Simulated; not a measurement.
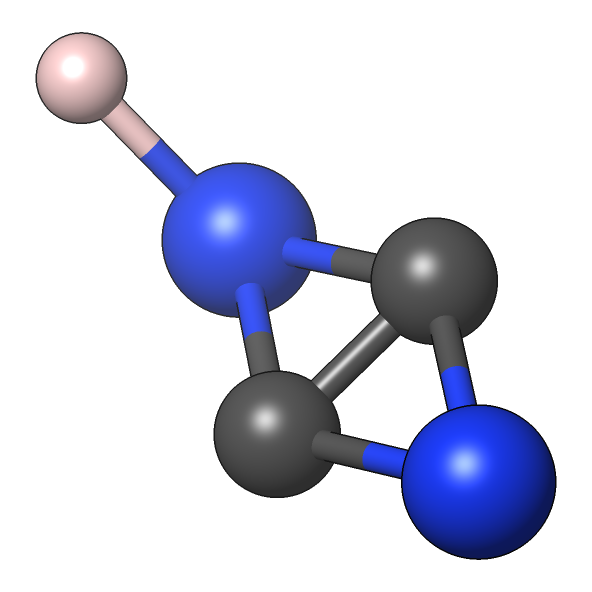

Rendered structure (ball-and-stick style). Every bond is drawn as one stick, whatever its order. Colours: carbon dark grey, silicon blue, hydrogen pink.

State: neutral, doublet. The geometry was computed by an optimisation with PBE0-D4/def2-TZVP. No frequency run is at hand to confirm it as a minimum.

Give the formula.

Answer. C2HSi2, 5 atoms: 2 carbon, 1 hydrogen and 2 silicon.

How many bonds of each kind are drawn?

Answer. 4 C–Si, 1 Si–H, 1 C–C. Sticks follow a distance rule.

More results for the same structure follow; atom numbers are the same in all pictures, views and colours differ.

Shape

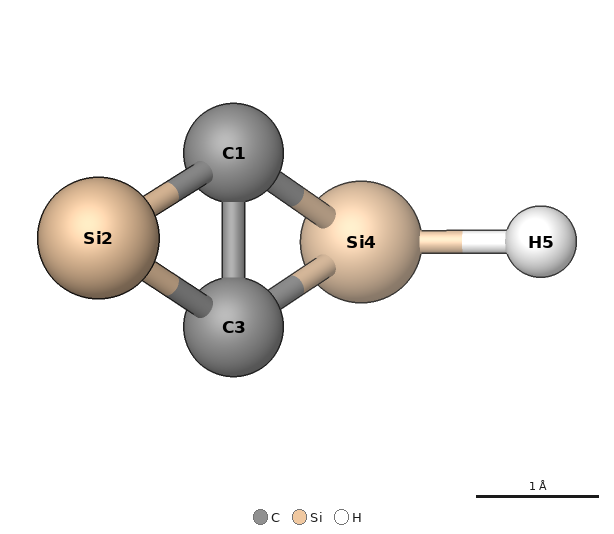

The atoms are numbered. No frequency run is at hand to confirm it as a minimum.

Which atoms are bonded, and how long are the bonds?

| bond | length (Å) |
| --- | --- |
| C1–Si2 | 1.817 |
| C1–C3 | 1.435 |
| C1–Si4 | 1.807 |
| Si2–C3 | 1.817 |
| C3–Si4 | 1.807 |
| Si4–H5 | 1.496 |

Electronic properties

No frequency run is at hand to confirm it as a minimum. Method: UHF-CCSD(T), frozen core/def2-TZVPP.

Computed properties:

- ⟨S²⟩ of the determinant: 0.767
- T1 diagnostic: 0.020

Dipole moment

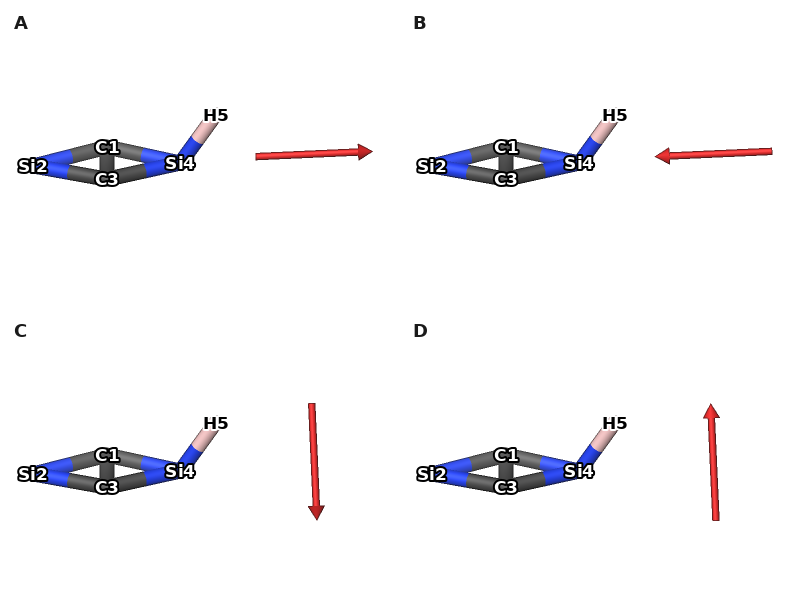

The same molecule four times, each with an arrow. No frequency run is at hand to confirm it as a minimum. Properties computed with UKS PBE0-D4/def2-TZVP.

Which arrow points along the dipole moment, from the negative to the positive end?

Answer. A. The dipole moment is 0.77 D; it points from the side of Si2 to the side of H5 (the outermost atoms at the two ends).

Charges

The questions are on Mulliken charges. No frequency run is at hand to confirm it as a minimum. Properties computed with UKS PBE0-D4/def2-TZVP.

Which atom carries the highest charge (most positive or least negative)?

Answer. Si2 (0.16 e).

And the lowest?

Answer. C1, C3 (−0.17 e).

Give the Mulliken charges atom by atom.

```tsv
atom	value (e)
C1	−0.17
Si2	0.16
C3	−0.17
Si4	0.15
H5	0.03
```

Mulliken values depend strongly on the basis set and can even reverse the polarity of a bond.

Wall time of the runs with 5 atoms in the input: PBE0-D4/def2-TZVP, 27 s; CCSD(T)/def2-TZVPP, 71 s. They ran on 2 threads of Arm Neoverse V1. Launch command: `dft run in.yaml --threads 2 --pin off --events-out ev --progress --plain --max-ram 4352MiB`. Each time covers all that its run computed. The hosts were shared, and the program was a development build.
